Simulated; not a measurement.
## Molecular dynamics of SiH₆O (part 1 of 4)

The run: molecular dynamics of SiH₆O. Method and program: RKS B3LYP-D4/def2-SVP.

It belongs to a series of runs on one base structure; here: dynamics from the highest image of the converged band. Figures and captions count atoms from 1; the log counts them from 0 in places.

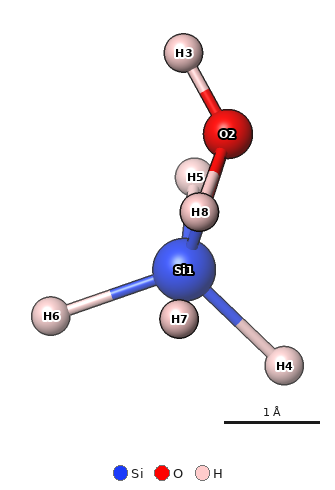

Figure 1. The structure as given in the input (ball-and-stick view, seen at an oblique angle; atoms are numbered from 1 in the order of the input). Bond lengths as drawn: H–O 0.97 to 1.12 Å, H–Si 1.49 to 1.51 Å and O–Si 1.90 Å.

**The input**
```yaml
crystal:
  periodic: [false, false, false]
  atoms:
    - { symbol: Si, position_ang: [0.071481, -0.105572, -0.013541] }
    - { symbol: O, position_ang: [0.101749, -0.229981, 1.887029] }
    - { symbol: H, position_ang: [-0.723626, -0.219309, 2.404256] }
    - { symbol: H, position_ang: [1.28725, 0.432041, -0.681311] }
    - { symbol: H, position_ang: [-0.823758, 1.106241, 0.125678] }
    - { symbol: H, position_ang: [-0.762298, -1.019086, -0.84849] }
    - { symbol: H, position_ang: [0.983219, -1.550685, 0.533981] }
    - { symbol: H, position_ang: [0.596381, -1.183048, 1.560299] }
basis:
  gaussian: { orbitals: def2-SVP }
hamiltonian:
  xc: b3lyp
  dispersion: d4
md:
  timestep: 0.5
  n_steps: 200
  ensemble: nve
  temperature: 100.0
  initial_velocities: maxwell_boltzmann
  seed: 7310
```

Machine: 1 thread of Arm Neoverse V2, 24 GiB of memory available, shared host.

Launched with:
```bash
dft run input.yaml --threads 1 --pin off --max-ram 2048MiB --backend cpu --events-out ev --progress --plain --runs-dir out
```

**Log**
```
Engine: dft, aarch64-unknown-linux-gnu
Functional definition: B3LYP
  parameter a0 = 0.2
  parameter ax = 0.72
  parameter ac = 0.81
  exchange = (1 - a0 - ax)*slater_x + ax*b88_x + a0*exact_x
  correlation = (1 - ac)*vwn_rpa_c + ac*lyp_c
646 factors; integrals over basis functions are off by at most 3.4e-4 eV
mean field evaluation 1: about -10013.8989 eV, gradient 4.1e1 eV
mean field evaluation 2: about -10008.3986 eV, gradient 6.9e1 eV
mean field evaluation 4: about -10016.8382 eV, gradient 9.8e-1 eV
mean field evaluation 8: about -10016.8402 eV, gradient 5.4e-3 eV
mean field -10016.84020254 eV, -368.1120877853 hartree, gradient 3.3e-5 eV, S^2 0.000000; 0 other end points of the search recorded, 0 dependent functions left out
the calculation of the forces begins
reference -10016.84042787 eV, -368.1120960659 hartree; 14, 14 occupied and 48, 48 virtual orbitals, 646 factors
md step     0: t =     0.00 fs  T =   100.0 K  F+E_penalty+E_count = -10017.00015447 eV  E_kin = 0.077556 eV  conserved = -10016.92259848 eV  (21 SCF iters)
these checks for a lower state are left out or cut short: starts, cluster_reference, orbital_swaps, neighbouring_geometries, increment
646 factors; integrals over basis functions are off by at most 3.4e-4 eV
mean field evaluation 16: about -10016.8385 eV, gradient 2.7e-2 eV
mean field -10016.83849069 eV, -368.1120248760 hartree, gradient 2.3e-5 eV, S^2 0.000000; 0 other end points of the search recorded, 0 dependent functions left out
the calculation of the forces begins
reference -10016.83871651 eV, -368.1120331745 hartree; 14, 14 occupied and 48, 48 virtual orbitals, 646 factors
md step     1: t =     0.50 fs  T =    97.9 K  F+E_penalty+E_count = -10016.99850523 eV  E_kin = 0.075933 eV  conserved = -10016.92257246 eV  (22 SCF iters)
[... from here on the SCF iterations and repeated set-up lines of each step are left out, up to the last step ...]
md step     2: t =     1.00 fs  T =    92.1 K  F+E_penalty+E_count = -10016.99394574 eV  E_kin = 0.071431 eV  conserved = -10016.92251495 eV  (22 SCF iters)
md step     3: t =     1.50 fs  T =    83.7 K  F+E_penalty+E_count = -10016.98736496 eV  E_kin = 0.064925 eV  conserved = -10016.92244020 eV  (22 SCF iters)
md step     4: t =     2.00 fs  T =    74.2 K  F+E_penalty+E_count = -10016.97992792 eV  E_kin = 0.057563 eV  conserved = -10016.92236480 eV  (22 SCF iters)
md step     5: t =     2.50 fs  T =    65.1 K  F+E_penalty+E_count = -10016.97281876 eV  E_kin = 0.050517 eV  conserved = -10016.92230169 eV  (22 SCF iters)
md step     6: t =     3.00 fs  T =    57.7 K  F+E_penalty+E_count = -10016.96703591 eV  E_kin = 0.044778 eV  conserved = -10016.92225788 eV  (22 SCF iters)
md step     7: t =     3.50 fs  T =    52.9 K  F+E_penalty+E_count = -10016.96327897 eV  E_kin = 0.041045 eV  conserved = -10016.92223415 eV  (22 SCF iters)
md step     8: t =     4.00 fs  T =    51.2 K  F+E_penalty+E_count = -10016.96193515 eV  E_kin = 0.039709 eV  conserved = -10016.92222651 eV  (22 SCF iters)
md step     9: t =     4.50 fs  T =    52.7 K  F+E_penalty+E_count = -10016.96313990 eV  E_kin = 0.040910 eV  conserved = -10016.92222973 eV  (22 SCF iters)
md step    10: t =     5.00 fs  T =    57.5 K  F+E_penalty+E_count = -10016.96685944 eV  E_kin = 0.044618 eV  conserved = -10016.92224118 eV  (22 SCF iters)
md step    11: t =     5.50 fs  T =    65.3 K  F+E_penalty+E_count = -10016.97293561 eV  E_kin = 0.050672 eV  conserved = -10016.92226336 eV  (22 SCF iters)
md step    12: t =     6.00 fs  T =    75.8 K  F+E_penalty+E_count = -10016.98105407 eV  E_kin = 0.058751 eV  conserved = -10016.92230315 eV  (22 SCF iters)
md step    13: t =     6.50 fs  T =    88.0 K  F+E_penalty+E_count = -10016.99065022 eV  E_kin = 0.068283 eV  conserved = -10016.92236680 eV  (22 SCF iters)
md step    14: t =     7.00 fs  T =   101.1 K  F+E_penalty+E_count = -10017.00083203 eV  E_kin = 0.078380 eV  conserved = -10016.92245171 eV  (22 SCF iters)
md step    15: t =     7.50 fs  T =   113.3 K  F+E_penalty+E_count = -10017.01043803 eV  E_kin = 0.087898 eV  conserved = -10016.92253984 eV  (22 SCF iters)
md step    16: t =     8.00 fs  T =   123.4 K  F+E_penalty+E_count = -10017.01832111 eV  E_kin = 0.095721 eV  conserved = -10016.92259990 eV  (22 SCF iters)
md step    17: t =     8.50 fs  T =   130.5 K  F+E_penalty+E_count = -10017.02383490 eV  E_kin = 0.101240 eV  conserved = -10016.92259504 eV  (22 SCF iters)
md step    18: t =     9.00 fs  T =   135.2 K  F+E_penalty+E_count = -10017.02736493 eV  E_kin = 0.104861 eV  conserved = -10016.92250403 eV  (22 SCF iters)
md step    19: t =     9.50 fs  T =   139.6 K  F+E_penalty+E_count = -10017.03060179 eV  E_kin = 0.108259 eV  conserved = -10016.92234234 eV  (22 SCF iters)
md step    20: t =    10.00 fs  T =   147.1 K  F+E_penalty+E_count = -10017.03624967 eV  E_kin = 0.114079 eV  conserved = -10016.92217068 eV  (22 SCF iters)
md step    21: t =    10.50 fs  T =   161.2 K  F+E_penalty+E_count = -10017.04707197 eV  E_kin = 0.124998 eV  conserved = -10016.92207434 eV  (22 SCF iters)
md step    22: t =    11.00 fs  T =   183.7 K  F+E_penalty+E_count = -10017.06460442 eV  E_kin = 0.142488 eV  conserved = -10016.92211637 eV  (22 SCF iters)
md step    23: t =    11.50 fs  T =   214.0 K  F+E_penalty+E_count = -10017.08823700 eV  E_kin = 0.165943 eV  conserved = -10016.92229390 eV  (22 SCF iters)
md step    24: t =    12.00 fs  T =   248.5 K  F+E_penalty+E_count = -10017.11528664 eV  E_kin = 0.192752 eV  conserved = -10016.92253502 eV  (22 SCF iters, 3 dispersion substeps)
md step    25: t =    12.50 fs  T =   282.8 K  F+E_penalty+E_count = -10017.14207751 eV  E_kin = 0.219333 eV  conserved = -10016.92274469 eV  (22 SCF iters, 3 dispersion substeps)
md step    26: t =    13.00 fs  T =   312.8 K  F+E_penalty+E_count = -10017.16541783 eV  E_kin = 0.242566 eV  conserved = -10016.92285230 eV  (22 SCF iters, 3 dispersion substeps)
md step    27: t =    13.50 fs  T =   336.4 K  F+E_penalty+E_count = -10017.18370098 eV  E_kin = 0.260862 eV  conserved = -10016.92283868 eV  (22 SCF iters, 3 dispersion substeps)
md step    28: t =    14.00 fs  T =   353.9 K  F+E_penalty+E_count = -10017.19722614 eV  E_kin = 0.274495 eV  conserved = -10016.92273122 eV  (22 SCF iters, 3 dispersion substeps)
md step    29: t =    14.50 fs  T =   367.7 K  F+E_penalty+E_count = -10017.20778450 eV  E_kin = 0.285201 eV  conserved = -10016.92258363 eV  (22 SCF iters, 3 dispersion substeps)
md step    30: t =    15.00 fs  T =   380.8 K  F+E_penalty+E_count = -10017.21781565 eV  E_kin = 0.295361 eV  conserved = -10016.92245441 eV  (22 SCF iters, 3 dispersion substeps)
md step    31: t =    15.50 fs  T =   396.0 K  F+E_penalty+E_count = -10017.22947934 eV  E_kin = 0.307089 eV  conserved = -10016.92238985 eV  (22 SCF iters, 3 dispersion substeps)
md step    32: t =    16.00 fs  T =   414.6 K  F+E_penalty+E_count = -10017.24391918 eV  E_kin = 0.321508 eV  conserved = -10016.92241077 eV  (22 SCF iters, 3 dispersion substeps)
md step    33: t =    16.50 fs  T =   436.3 K  F+E_penalty+E_count = -10017.26091460 eV  E_kin = 0.338406 eV  conserved = -10016.92250862 eV  (22 SCF iters, 3 dispersion substeps)
md step    34: t =    17.00 fs  T =   459.5 K  F+E_penalty+E_count = -10017.27902736 eV  E_kin = 0.356385 eV  conserved = -10016.92264209 eV  (22 SCF iters, 3 dispersion substeps)
md step    35: t =    17.50 fs  T =   481.6 K  F+E_penalty+E_count = -10017.29628069 eV  E_kin = 0.373541 eV  conserved = -10016.92274008 eV  (22 SCF iters, 3 dispersion substeps)
md step    36: t =    18.00 fs  T =   501.0 K  F+E_penalty+E_count = -10017.31126831 eV  E_kin = 0.388542 eV  conserved = -10016.92272637 eV  (22 SCF iters, 3 dispersion substeps)
md step    37: t =    18.50 fs  T =   518.0 K  F+E_penalty+E_count = -10017.32430447 eV  E_kin = 0.401739 eV  conserved = -10016.92256542 eV  (22 SCF iters, 3 dispersion substeps)
md step    38: t =    19.00 fs  T =   535.9 K  F+E_penalty+E_count = -10017.33790909 eV  E_kin = 0.415598 eV  conserved = -10016.92231063 eV  (21 SCF iters, 3 dispersion substeps)
md step    39: t =    19.50 fs  T =   559.4 K  F+E_penalty+E_count = -10017.35592721 eV  E_kin = 0.433819 eV  conserved = -10016.92210831 eV  (21 SCF iters, 3 dispersion substeps)
md step    40: t =    20.00 fs  T =   592.1 K  F+E_penalty+E_count = -10017.38132801 eV  E_kin = 0.459218 eV  conserved = -10016.92211028 eV  (22 SCF iters, 3 dispersion substeps)
md step    41: t =    20.50 fs  T =   633.9 K  F+E_penalty+E_count = -10017.41398723 eV  E_kin = 0.491636 eV  conserved = -10016.92235103 eV  (22 SCF iters, 3 dispersion substeps)
md step    42: t =    21.00 fs  T =   680.1 K  F+E_penalty+E_count = -10017.45020340 eV  E_kin = 0.527492 eV  conserved = -10016.92271150 eV  (22 SCF iters, 3 dispersion substeps)
md step    43: t =    21.50 fs  T =   723.9 K  F+E_penalty+E_count = -10017.48446613 eV  E_kin = 0.561458 eV  conserved = -10016.92300804 eV  (22 SCF iters, 3 dispersion substeps)
md step    44: t =    22.00 fs  T =   759.5 K  F+E_penalty+E_count = -10017.51219122 eV  E_kin = 0.589072 eV  conserved = -10016.92311937 eV  (22 SCF iters, 3 dispersion substeps)
md step    45: t =    22.50 fs  T =   784.7 K  F+E_penalty+E_count = -10017.53159703 eV  E_kin = 0.608560 eV  conserved = -10016.92303737 eV  (22 SCF iters, 3 dispersion substeps)
md step    46: t =    23.00 fs  T =   800.8 K  F+E_penalty+E_count = -10017.54390305 eV  E_kin = 0.621068 eV  conserved = -10016.92283515 eV  (22 SCF iters, 3 dispersion substeps)
md step    47: t =    23.50 fs  T =   811.8 K  F+E_penalty+E_count = -10017.55224285 eV  E_kin = 0.629632 eV  conserved = -10016.92261123 eV  (22 SCF iters, 3 dispersion substeps)
md step    48: t =    24.00 fs  T =   822.2 K  F+E_penalty+E_count = -10017.56014323 eV  E_kin = 0.637698 eV  conserved = -10016.92244496 eV  (22 SCF iters, 3 dispersion substeps)
md step    49: t =    24.50 fs  T =   835.4 K  F+E_penalty+E_count = -10017.57025255 eV  E_kin = 0.647874 eV  conserved = -10016.92237880 eV  (22 SCF iters, 3 dispersion substeps)
md step    50: t =    25.00 fs  T =   852.6 K  F+E_penalty+E_count = -10017.58363259 eV  E_kin = 0.661214 eV  conserved = -10016.92241855 eV  (22 SCF iters, 3 dispersion substeps)
md step    51: t =    25.50 fs  T =   873.1 K  F+E_penalty+E_count = -10017.59966108 eV  E_kin = 0.677126 eV  conserved = -10016.92253541 eV  (22 SCF iters, 3 dispersion substeps)
md step    52: t =    26.00 fs  T =   894.6 K  F+E_penalty+E_count = -10017.61649591 eV  E_kin = 0.693825 eV  conserved = -10016.92267106 eV  (22 SCF iters, 3 dispersion substeps)
md step    53: t =    26.50 fs  T =   914.5 K  F+E_penalty+E_count = -10017.63201081 eV  E_kin = 0.709263 eV  conserved = -10016.92274816 eV  (22 SCF iters, 3 dispersion substeps)
md step    54: t =    27.00 fs  T =   931.4 K  F+E_penalty+E_count = -10017.64501946 eV  E_kin = 0.722325 eV  conserved = -10016.92269421 eV  (22 SCF iters, 3 dispersion substeps)
md step    55: t =    27.50 fs  T =   946.2 K  F+E_penalty+E_count = -10017.65635986 eV  E_kin = 0.733868 eV  conserved = -10016.92249184 eV  (21 SCF iters, 3 dispersion substeps)
md step    56: t =    28.00 fs  T =   963.0 K  F+E_penalty+E_count = -10017.66908547 eV  E_kin = 0.746859 eV  conserved = -10016.92222657 eV  (21 SCF iters, 3 dispersion substeps)
md step    57: t =    28.50 fs  T =   986.4 K  F+E_penalty+E_count = -10017.68711289 eV  E_kin = 0.765042 eV  conserved = -10016.92207097 eV  (21 SCF iters, 3 dispersion substeps)
md step    58: t =    29.00 fs  T =  1019.2 K  F+E_penalty+E_count = -10017.71264871 eV  E_kin = 0.790477 eV  conserved = -10016.92217200 eV  (21 SCF iters, 3 dispersion substeps)
md step    59: t =    29.50 fs  T =  1059.3 K  F+E_penalty+E_count = -10017.74407150 eV  E_kin = 0.821551 eV  conserved = -10016.92252095 eV  (21 SCF iters, 3 dispersion substeps)
md step    60: t =    30.00 fs  T =  1100.1 K  F+E_penalty+E_count = -10017.77611094 eV  E_kin = 0.853168 eV  conserved = -10016.92294248 eV  (21 SCF iters, 3 dispersion substeps)
md step    61: t =    30.50 fs  T =  1133.7 K  F+E_penalty+E_count = -10017.80244606 eV  E_kin = 0.879221 eV  conserved = -10016.92322468 eV  (22 SCF iters, 3 dispersion substeps)
md step    62: t =    31.00 fs  T =  1154.8 K  F+E_penalty+E_count = -10017.81887740 eV  E_kin = 0.895621 eV  conserved = -10016.92325645 eV  (21 SCF iters, 3 dispersion substeps)
md step    63: t =    31.50 fs  T =  1163.0 K  F+E_penalty+E_count = -10017.82505833 eV  E_kin = 0.901997 eV  conserved = -10016.92306142 eV  (21 SCF iters, 3 dispersion substeps)
md step    64: t =    32.00 fs  T =  1162.3 K  F+E_penalty+E_count = -10017.82418565 eV  E_kin = 0.901440 eV  conserved = -10016.92274605 eV  (21 SCF iters, 3 dispersion substeps)
md step    65: t =    32.50 fs  T =  1159.1 K  F+E_penalty+E_count = -10017.82136751 eV  E_kin = 0.898937 eV  conserved = -10016.92243039 eV  (22 SCF iters, 3 dispersion substeps)
md step    66: t =    33.00 fs  T =  1159.8 K  F+E_penalty+E_count = -10017.82173058 eV  E_kin = 0.899526 eV  conserved = -10016.92220449 eV  (22 SCF iters, 3 dispersion substeps)
md step    67: t =    33.50 fs  T =  1169.3 K  F+E_penalty+E_count = -10017.82897024 eV  E_kin = 0.906856 eV  conserved = -10016.92211412 eV  (22 SCF iters, 3 dispersion substeps)
md step    68: t =    34.00 fs  T =  1189.4 K  F+E_penalty+E_count = -10017.84458043 eV  E_kin = 0.922412 eV  conserved = -10016.92216794 eV  (22 SCF iters, 3 dispersion substeps)
md step    69: t =    34.50 fs  T =  1219.0 K  F+E_penalty+E_count = -10017.86772263 eV  E_kin = 0.945385 eV  conserved = -10016.92233736 eV  (22 SCF iters, 3 dispersion substeps)
md step    70: t =    35.00 fs  T =  1254.8 K  F+E_penalty+E_count = -10017.89569524 eV  E_kin = 0.973137 eV  conserved = -10016.92255845 eV  (21 SCF iters, 3 dispersion substeps)
md step    71: t =    35.50 fs  T =  1292.3 K  F+E_penalty+E_count = -10017.92496958 eV  E_kin = 1.002229 eV  conserved = -10016.92274101 eV  (22 SCF iters, 3 dispersion substeps)
md step    72: t =    36.00 fs  T =  1327.8 K  F+E_penalty+E_count = -10017.95261666 eV  E_kin = 1.029818 eV  conserved = -10016.92279903 eV  (22 SCF iters, 3 dispersion substeps)
md step    73: t =    36.50 fs  T =  1360.2 K  F+E_penalty+E_count = -10017.97759603 eV  E_kin = 1.054887 eV  conserved = -10016.92270934 eV  (22 SCF iters, 3 dispersion substeps)
md step    74: t =    37.00 fs  T =  1390.6 K  F+E_penalty+E_count = -10018.00106786 eV  E_kin = 1.078518 eV  conserved = -10016.92254937 eV  (22 SCF iters, 3 dispersion substeps)
md step    75: t =    37.50 fs  T =  1421.9 K  F+E_penalty+E_count = -10018.02521760 eV  E_kin = 1.102756 eV  conserved = -10016.92246120 eV  (22 SCF iters, 3 dispersion substeps)
md step    76: t =    38.00 fs  T =  1455.3 K  F+E_penalty+E_count = -10018.05117926 eV  E_kin = 1.128639 eV  conserved = -10016.92253987 eV  (22 SCF iters, 3 dispersion substeps)
md step    77: t =    38.50 fs  T =  1489.2 K  F+E_penalty+E_count = -10018.07767134 eV  E_kin = 1.154927 eV  conserved = -10016.92274483 eV  (22 SCF iters, 3 dispersion substeps)
md step    78: t =    39.00 fs  T =  1519.7 K  F+E_penalty+E_count = -10018.10158838 eV  E_kin = 1.178655 eV  conserved = -10016.92293331 eV  (22 SCF iters, 3 dispersion substeps)
md step    79: t =    39.50 fs  T =  1543.6 K  F+E_penalty+E_count = -10018.12009358 eV  E_kin = 1.197117 eV  conserved = -10016.92297686 eV  (22 SCF iters, 3 dispersion substeps)
md step    80: t =    40.00 fs  T =  1559.8 K  F+E_penalty+E_count = -10018.13253427 eV  E_kin = 1.209686 eV  conserved = -10016.92284876 eV  (22 SCF iters, 3 dispersion substeps)
md step    81: t =    40.50 fs  T =  1570.8 K  F+E_penalty+E_count = -10018.14089930 eV  E_kin = 1.218284 eV  conserved = -10016.92261562 eV  (22 SCF iters, 3 dispersion substeps)
md step    82: t =    41.00 fs  T =  1581.4 K  F+E_penalty+E_count = -10018.14884879 eV  E_kin = 1.226471 eV  conserved = -10016.92237798 eV  (22 SCF iters, 3 dispersion substeps)
md step    83: t =    41.50 fs  T =  1596.2 K  F+E_penalty+E_count = -10018.16017037 eV  E_kin = 1.237952 eV  conserved = -10016.92221848 eV  (25 SCF iters, 3 dispersion substeps)
md step    84: t =    42.00 fs  T =  1618.6 K  F+E_penalty+E_count = -10018.17747636 eV  E_kin = 1.255297 eV  conserved = -10016.92217899 eV  (25 SCF iters, 3 dispersion substeps)
md step    85: t =    42.50 fs  T =  1649.4 K  F+E_penalty+E_count = -10018.20150083 eV  E_kin = 1.279234 eV  conserved = -10016.92226656 eV  (25 SCF iters, 3 dispersion substeps)
md step    86: t =    43.00 fs  T =  1687.2 K  F+E_penalty+E_count = -10018.23096346 eV  E_kin = 1.308502 eV  conserved = -10016.92246193 eV  (25 SCF iters, 3 dispersion substeps)
md step    87: t =    43.50 fs  T =  1728.0 K  F+E_penalty+E_count = -10018.26288897 eV  E_kin = 1.340170 eV  conserved = -10016.92271906 eV  (25 SCF iters, 3 dispersion substeps)
md step    88: t =    44.00 fs  T =  1767.0 K  F+E_penalty+E_count = -10018.29336541 eV  E_kin = 1.370401 eV  conserved = -10016.92296399 eV  (25 SCF iters, 3 dispersion substeps)
md step    89: t =    44.50 fs  T =  1799.5 K  F+E_penalty+E_count = -10018.31873128 eV  E_kin = 1.395625 eV  conserved = -10016.92310624 eV  (25 SCF iters, 3 dispersion substeps)
md step    90: t =    45.00 fs  T =  1823.0 K  F+E_penalty+E_count = -10018.33694766 eV  E_kin = 1.413863 eV  conserved = -10016.92308451 eV  (25 SCF iters, 3 dispersion substeps)
md step    91: t =    45.50 fs  T =  1838.1 K  F+E_penalty+E_count = -10018.34847196 eV  E_kin = 1.425551 eV  conserved = -10016.92292091 eV  (22 SCF iters, 3 dispersion substeps)
md step    92: t =    46.00 fs  T =  1847.8 K  F+E_penalty+E_count = -10018.35582996 eV  E_kin = 1.433093 eV  conserved = -10016.92273716 eV  (22 SCF iters, 3 dispersion substeps)
md step    93: t =    46.50 fs  T =  1855.5 K  F+E_penalty+E_count = -10018.36176082 eV  E_kin = 1.439088 eV  conserved = -10016.92267319 eV  (22 SCF iters, 3 dispersion substeps)
md step    94: t =    47.00 fs  T =  1862.4 K  F+E_penalty+E_count = -10018.36715948 eV  E_kin = 1.444397 eV  conserved = -10016.92276294 eV  (22 SCF iters, 3 dispersion substeps)
md step    95: t =    47.50 fs  T =  1866.7 K  F+E_penalty+E_count = -10018.37060344 eV  E_kin = 1.447706 eV  conserved = -10016.92289767 eV  (22 SCF iters, 3 dispersion substeps)
md step    96: t =    48.00 fs  T =  1865.8 K  F+E_penalty+E_count = -10018.36997589 eV  E_kin = 1.447052 eV  conserved = -10016.92292342 eV  (22 SCF iters, 3 dispersion substeps)
md step    97: t =    48.50 fs  T =  1859.3 K  F+E_penalty+E_count = -10018.36474876 eV  E_kin = 1.441970 eV  conserved = -10016.92277827 eV  (22 SCF iters, 3 dispersion substeps)
md step    98: t =    49.00 fs  T =  1849.6 K  F+E_penalty+E_count = -10018.35697687 eV  E_kin = 1.434450 eV  conserved = -10016.92252733 eV  (22 SCF iters, 3 dispersion substeps)
md step    99: t =    49.50 fs  T =  1841.4 K  F+E_penalty+E_count = -10018.35040378 eV  E_kin = 1.428107 eV  conserved = -10016.92229668 eV  (22 SCF iters, 3 dispersion substeps)
md step   100: t =    50.00 fs  T =  1839.2 K  F+E_penalty+E_count = -10018.34858302 eV  E_kin = 1.426398 eV  conserved = -10016.92218549 eV  (22 SCF iters, 3 dispersion substeps)
md step   101: t =    50.50 fs  T =  1845.2 K  F+E_penalty+E_count = -10018.35332297 eV  E_kin = 1.431100 eV  conserved = -10016.92222304 eV  (21 SCF iters, 3 dispersion substeps)
```

Run time: the B3LYP-D4/def2-SVP dynamics run behind this (8 atoms in its input) needed 3.8 min (wall time) on one thread of Arm Neoverse V2. The machine was shared, so the time is rough. The program was a development build.
